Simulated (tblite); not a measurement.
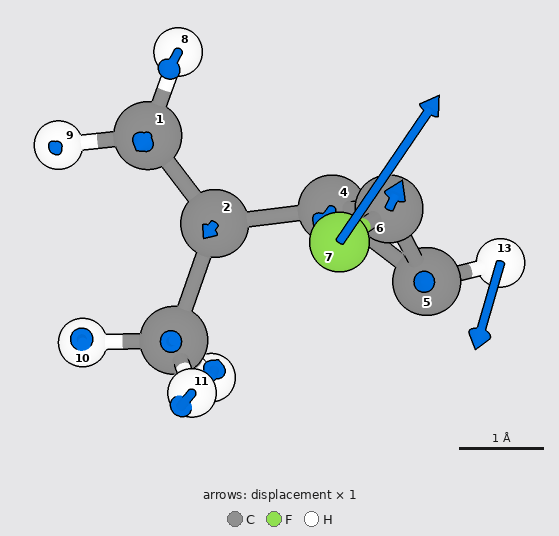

This is a relaxation of C6H6F (charge +1). The starting structure is drawn; blue arrows show the displacements, at their true length. The two geometries are superimposed by the best rigid fit.

A ball-and-stick model, seen at a tilt.

Theory: GFN2-xTB geometry optimisation, gas phase in tblite. 

> Atoms of which element are displaced furthest, and by how much?

Fluorine: up to 2.26 Å, against 1.32 Å for hydrogen.

> Describe the change and its energy.

Over 84 geometry steps the energy falls by 284.9 kJ/mol. The F atom moves most after the best rigid fit: 2.26 Å. Largest moves by element: F 2.26 Å, H 1.32 Å, C 0.51 Å. Among the contacts that change: C–F 1.346 → 1.269 Å, C–C 1.329 → 1.402 Å, C–C 1.426 → 1.360 Å, C–C 1.436 → 1.407 Å. Among the angles between lasting bonds that change: C–C–H 119.2° → 149.5°, C–C–F 119.9° → 149.1°, C–C–H 121.0° → 149.8°. Cost: 0.37 s on 1 thread of Arm Neoverse V2, with other jobs on the host.
